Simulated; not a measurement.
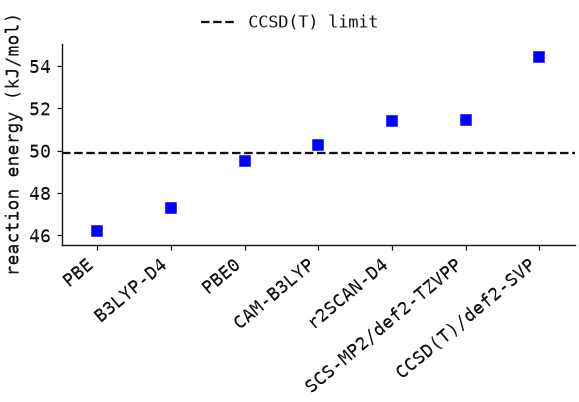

Electronic reaction energy of AlH₃SeO₂ ([OH][Al]([OH])[SeH]) + SiH₄S ([SiH3]S) → SiH₄SeS (S[SiH2][SeH]) + AlH₃O₂ ([OH][AlH][OH]) (SMILES in brackets) at several levels (functionals in def2-TZVPP unless a basis is named), isolated molecules at PBE0-D4 triple-zeta geometries, minima by their frequencies, no zero-point or thermal terms. The line is frozen-core CCSD(T) at the basis limit (MP2 extrapolated from triple and quadruple zeta, plus CCSD(T) less MP2 in a smaller set). No dispersion term is added to PBE, PBE0 and CAM-B3LYP. The distance of SCS-MP2/def2-TZVPP and CCSD(T)/def2-SVP to the limit includes basis error.

Question: Which level comes closest to the line (CCSD(T) limit), and which misses most?

Answer: Closest CAM-B3LYP (50.3 kJ/mol) and PBE0 (49.5 kJ/mol), against 49.9 kJ/mol; farthest CCSD(T)/def2-SVP (54.4 kJ/mol).

Question: What do zero-point energy and temperature add?

Answer: Zero-point change −1.4 kJ/mol; at 298.15 K and 1 bar the CCSD(T) limit plus thermal terms gives an enthalpy of reaction of 47.6 and a free energy of 50.6 kJ/mol (harmonic PBE0-D4 modes, ideal gas).

Caveats: no scalar relativity up to krypton; outer-core shells are correlated without core-valence functions, which makes the correlated values less sure.
